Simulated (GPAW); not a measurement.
# Screening of a field by 1T-CrO2 monolayer, part 2 of 2

Aim: the dipole that a field along the normal induces in 1T-CrO2 monolayer.

GPAW 26.7.0; GPAW, PAW setups; layer in a repeated cell with vacuum, relaxation of atoms and in-plane cell (the session's first sound run).

So far. Step 5 (In a field): The dipole is now -0.0122 e Å, against 3.9e-4 in the run without a field.

## Step 8: In a field

Level of this step: GPAW, PAW setups; slab in vacuum (GPAW).

run.py reads:

```python
import json
import numpy as np
from ase import Atoms
from gpaw import GPAW, PW
from gpaw.external import ConstantElectricField

slab = Atoms(
    ['O', 'Cr', 'O'],
    positions=[
        [1.43331, 0.82752, 7.00000],
        [0.00000, 0.00000, 7.98292],
        [0.00000, 1.65504, 8.96584]],
    cell=[[2.86661, 0.0, 0.0], [-1.43331, 2.48256, 0.0], [0.0, 0.0, 15.9658]],
    pbc=[True, True, False],
    magmoms=[0.0, 3.0, 0.0])

slab.calc = GPAW(mode=PW(500), xc='PBE', kpts={'size': (12, 12, 1), 'gamma': True},
                 occupations={'name': 'fermi-dirac', 'width': 0.05}, nbands='160%',
                 convergence={'density': 1e-05}, maxiter=200,
                 poissonsolver={'dipolelayer': 'xy'},
                 external=ConstantElectricField(0.1, [0, 0, 1]),
                 symmetry={'tolerance': 1e-3}, txt='slab.txt')
result = {}
energy = slab.get_potential_energy()
fermi = slab.calc.get_fermi_level()
v = slab.calc.get_electrostatic_potential().mean((0, 1)) - fermi
n = slab.calc.get_pseudo_density().mean((0, 1))
L = slab.cell[2, 2]
z = np.arange(len(v)) * L / len(v)
low, high = slab.positions[:, 2].min(), slab.positions[:, 2].max()
below, above = np.interp([low - 4.8, high + 4.8], z, v)
slopes = [np.interp(x, z, np.gradient(v, z)) for x in (low - 4.8, high + 4.8)]
eps = np.array([[slab.calc.get_eigenvalues(k, s) for k in range(len(slab.calc.get_ibz_k_points()))]
                for s in range(slab.calc.get_number_of_spins())]) - fermi
top, bottom = eps[eps < 0].max(), eps[eps > 0].min()
dipole = slab.get_dipole_moment()[2]
print(f'energy {energy:.4f} eV, Fermi level {fermi:.4f} eV, dipole {dipole:.5f} e A')
print(f'potential 4.8 A off the faces, from the Fermi level: lower {below:.4f} eV, upper {above:.4f} eV')
print(f'slope of the potential there: lower {slopes[0]:.5f}, upper {slopes[1]:.5f} eV/A')
print(f'nearest levels on the mesh: {top:.4f} and {bottom:.4f} eV')
print('magnetic moment', round(slab.get_magnetic_moment(), 3))
result.update(energy=energy, fermi=fermi, dipole=dipole, below=below, above=above, slopes=slopes, edges=[top, bottom],
              z=z.tolist(), v=v.tolist(), n=n.tolist(), positions=slab.positions.tolist(),
              forces=slab.get_forces(apply_constraint=False).tolist(), moments=slab.get_magnetic_moments().tolist())
json.dump(result, open('result.json', 'w'))
```

On the command line:

```bash
$ OMP_NUM_THREADS=1 OPENBLAS_NUM_THREADS=1 python run.py
```

The log of the run:

```text
energy -23.9322 eV, Fermi level -3.8129 eV, dipole 0.01222 e A
potential 4.8 A off the faces, from the Fermi level: lower 7.3545 eV, upper 7.0437 eV
slope of the potential there: lower -0.00203, upper 0.00203 eV/A
nearest levels on the mesh: -0.0491 and 0.0037 eV
magnetic moment 2.0
```

It took 58 s on 1 thread of AMD EPYC 9B45 (Zen 5), shared host; peak memory 0.33 GiB.

Table of electrostatic potential energy of an electron (without an applied field's), less the Fermi level, planar mean by z:

```csv
z (Å),"electrostatic potential energy of an electron (without an applied field's), less the Fermi level, planar mean (eV)"
0,7.20
2,7.35
4,7.35
6,6.66
8,-18.6
10,6.45
12,7.04
14,7.04
```

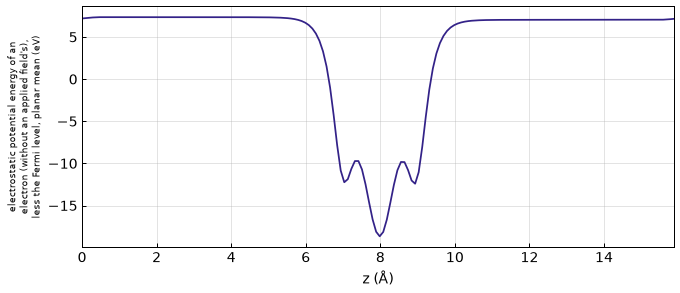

Electrostatic potential energy of an electron (without an applied field's), less the Fermi level, planar mean against z.

The dipole is now 0.0122 e Å, against 3.9e-4 in the run without a field.

## Step 9: In a field

Edit run.py of step 8 so:

```diff
@@ -20,3 +20,3 @@
                  poissonsolver={'dipolelayer': 'xy'},
-                 external=ConstantElectricField(0.1, [0, 0, 1]),
+                 external=ConstantElectricField(0.2, [0, 0, 1]),
                  symmetry={'tolerance': 1e-3}, txt='slab.txt')
```

The log of the run:

```text
energy -23.9340 eV, Fermi level -3.8135 eV, dipole 0.02445 e A
potential 4.8 A off the faces, from the Fermi level: lower 7.5107 eV, upper 6.8890 eV
slope of the potential there: lower -0.00203, upper 0.00203 eV/A
nearest levels on the mesh: -0.0490 and 0.0037 eV
magnetic moment 2.0
```

Elapsed: 54 s, on 1 thread; peak memory 0.33 GiB.

The dipole is now 0.0245 e Å, against 3.9e-4 in the run without a field.

## Step 10: Field on

Edit run.py of step 9 so:

```diff
@@ -20,3 +20,3 @@
                  poissonsolver={'dipolelayer': 'xy'},
-                 external=ConstantElectricField(0.2, [0, 0, 1]),
+                 external=ConstantElectricField(0.3, [0, 0, 1]),
                  symmetry={'tolerance': 1e-3}, txt='slab.txt')
```

The log of the run:

```text
energy -23.9371 eV, Fermi level -3.8145 eV, dipole 0.03668 e A
potential 4.8 A off the faces, from the Fermi level: lower 7.6676 eV, upper 6.7348 eV
slope of the potential there: lower -0.00203, upper 0.00203 eV/A
nearest levels on the mesh: -0.0490 and 0.0037 eV
magnetic moment 2.0
```

Run time: 56 s. Hardware: 1 thread; peak memory 0.33 GiB.

The dipole is now 0.0367 e Å, against 3.9e-4 in the run without a field.

## Step 11: The series

The members are put on one axis.

This step: induced dipole against applied field (GPAW 26.7.0).

Table of dipole along the normal by field:

```csv
field (V/Å),dipole along the normal (e·Å)
-0.200,-0.0245
-0.100,-0.0122
-0.050,-0.00611
0.000,3.9e-4
0.050,0.00611
0.100,0.0122
0.200,0.0245
0.300,0.0367
```

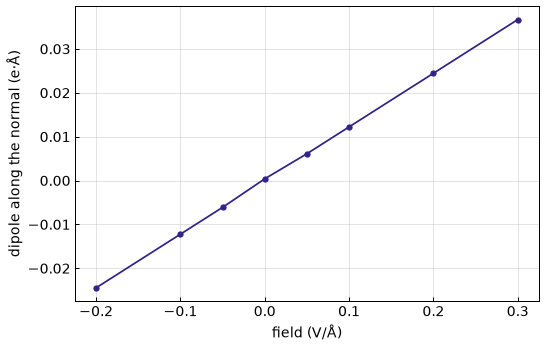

Dipole along the normal, plotted against field.

## Step 12: Outcome

```
work function, upper and lower face            : 7.194 and 7.202 eV
dipole along the normal                        : 3.9e-4 e Å
induced dipole per field                       : 0.122 e Å per V/Å
out-of-plane polarisability per area, α/(ε0 A) : 3.11 Å
```

In words: The field induces 0.122 e Å per V/Å, a polarisable thickness α/(ε0 A) of 3.11 Å beside 1.97 Å between the outermost nuclei. A perfect conductor would give the distance between its two image planes; a dielectric of thickness t gives t(1 - 1/ε). The induced dipole is linear in the field over this range. The small printed dipole stands for a step of -9.9 meV from the lower to the upper face, and the probes find -8.3 meV; values this small are near the numerical noise of both. One magnetic start was tried; another order may lie lower. The layer's cell and atoms come from the relaxation; spin-orbit coupling and temperature are left out.

[Logs are printed without paths, hosts, clocks, repeated set-up lines and the standing remarks that a program may print on its own settings, such as how far it seeks lower states.]

[Hosts, paths, dates, database ids (printed as entryN), source tags and the programs' standing remarks are cut or masked in the printed files.]
